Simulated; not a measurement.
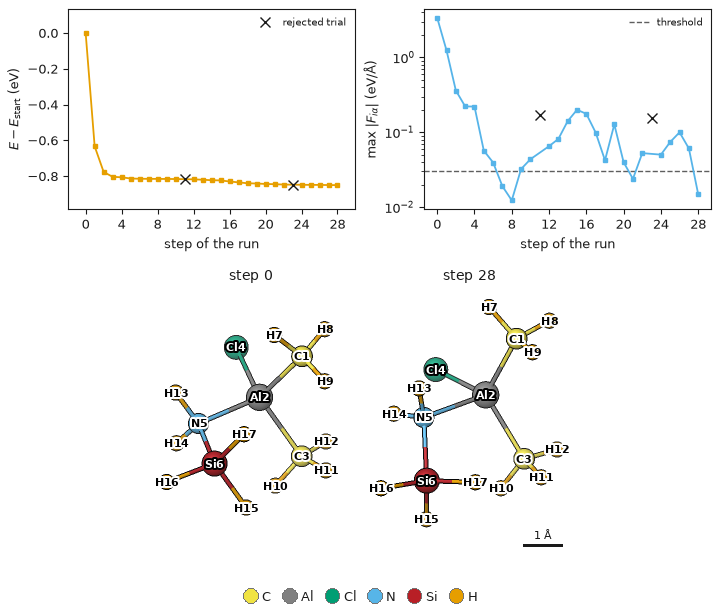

First and last geometry of a relaxation of C$_{2}$H$_{11}$AlClNSi (coarse preliminary run), with the history of the run. Style: ball-and-stick. Shown from a free direction.

The start comes from a force field.

Computed with RKS PBE-D4/def2-SVP. Settings: force threshold 0.03 eV/Å; at most 200 steps.

Q: Did the run converge, and what did it change?

A: It converged. The largest moves after the best rigid fit, 1.37 Å, are those of H15 and H17. By element the largest moves are H 1.37 Å, Cl 0.76 Å, Si 0.54 Å, C 0.51 Å, N 0.43 Å, Al 0.22 Å. Near-neighbour distances that change, for instance: Al2–N5 1.917 → 2.096 Å, Al2–Cl4 2.270 → 2.190 Å, C1–H8 1.054 → 1.111 Å, N5–H13 1.081 → 1.031 Å. Bond angles that change, for instance: Cl4–Al2–N5 108.8° → 93.6°, C1–Al2–C3 108.4° → 121.4°, Al2–N5–H14 111.5° → 100.1°. Among other motions, groups turn about Al2–N5 by about 45°, Al2–C3 by about 25°. The energy falls by 0.850 eV in 26 accepted moves (28 points after the start). The largest force component goes from 3.4 to 0.015 eV/Å. The line search rejected the trial steps at points 11, 23 of the run, counted from 0. The forces were under the threshold at step 7 (counted from 0), but the run went on from there. The run took 69 s on 4 threads of Arm Neoverse V2, on a shared host.

```csv
step,"E − E(0), eV","largest force component, eV/Å",note
0,0.0000,3.3758,
1,-0.6326,1.2415,
2,-0.7759,0.3615,
3,-0.8030,0.2218,
4,-0.8057,0.2206,
5,-0.8125,0.0569,
6,-0.8138,0.0394,
7,-0.8144,0.0190,
8,-0.8147,0.0123,
9,-0.8150,0.0323,
10,-0.8154,0.0437,
11,-0.8143,0.1729,rejected
12,-0.8170,0.0653,
13,-0.8193,0.0816,
14,-0.8220,0.1410,
15,-0.8231,0.1999,
16,-0.8291,0.1765,
17,-0.8340,0.0992,
18,-0.8391,0.0423,
19,-0.8404,0.1274,
20,-0.8429,0.0398,
21,-0.8442,0.0239,
22,-0.8463,0.0527,
23,-0.8461,0.1544,rejected
24,-0.8476,0.0503,
25,-0.8481,0.0743,
26,-0.8483,0.0999,
27,-0.8491,0.0608,
28,-0.8495,0.0149,
```
